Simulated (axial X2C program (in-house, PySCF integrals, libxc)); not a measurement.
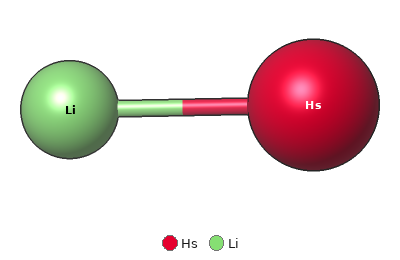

The molecule at the reference distance of 2.719 Å.

Relativistic diatomic calculation, with input and output: HsLi⁺

System: HsLi⁺, single determinant with Ω = 2 (not the lowest found).
Method: PBE0, two-component X2C with atomic mean-field Coulomb and Gaunt terms, Hs dyall-cv3z, Li dyall-cv3z (cores contracted) (axial X2C program (in-house, PySCF integrals, libxc)).

## The input
```
{"zs": [108, 3], "q": 1, "bas": ["dyall-cv3z", "dyall-cv3z"], "levels": ["PBE0", "HF", "PW91"], "cc": true, "r0": 2.67, "thr": -2.0, "nmax": 90, "npts": 10, "nst": 2, "ntry": 6}
```

The line is the task of a batch: nuclear charges, charge, bases, the levels to run, a first guess of the distance and further settings. This report covers PBE0 with spin-orbit coupling. The log is that of the reference distance 2.719 Å.

Launched within a batch (the task file carries these settings):
```bash
python <driver script> task.json out
```

## Log
```
two-component X2C + atomic mean field  PBE0
basis functions 262  fitting functions 1127  grid points 5085
iter        total energy     max residual
   1     -42782.563059192     1.97e+01
   2     -42783.551171382     7.01e+00
   3     -42783.675854422     1.04e+00
   4     -42783.680131625     4.76e-01
   5     -42783.684716372     1.50e-01
   6     -42783.684936651     1.16e-01
   7     -42783.685042938     2.19e-02
   8     -42783.685047810     1.73e-02
   9     -42783.685056718     9.38e-03
  10     -42783.685057526     4.12e-03
  11     -42783.685057765     1.21e-03
  12     -42783.685057828     8.07e-04
  13     -42783.685057844     3.77e-04
  14     -42783.685057852     1.46e-04
  15     -42783.685057854     4.95e-05
  16     -42783.685057854     3.19e-05
  17     -42783.685057854     1.46e-05
converged
one-electron -57676.72925482  Coulomb 15554.64097007  exact exchange -164.11258898  xc functional -505.96300958  nuclear repulsion 63.05752716  atomic mean-field constant -54.57870171
```

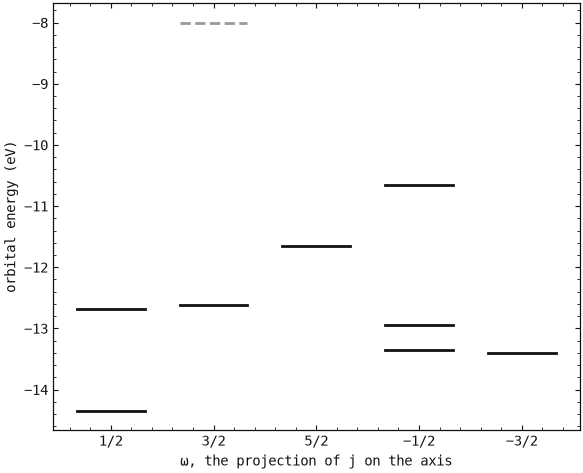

Orbital energies near the frontier at 2.72 Å, filled (solid) and empty (dashed). The highest filled spinor (−1/2; 88 % Hs d, 7 % Hs s) lies at −10.65 eV, the lowest empty one (3/2; 98 % Hs d) at −8.00 eV.

## What the run reported

- outcome: not converged in a step after the SCF shown
- hardware: 1 thread of Intel Xeon @ 2.80GHz (Skylake/Cascade Lake), 24 GiB of memory available, shared host
- wall time: 9.4 s
- peak memory: 0.57 GiB

## What went wrong

The SCF whose log is shown converged, but a later step did not. The run therefore gave no full result.
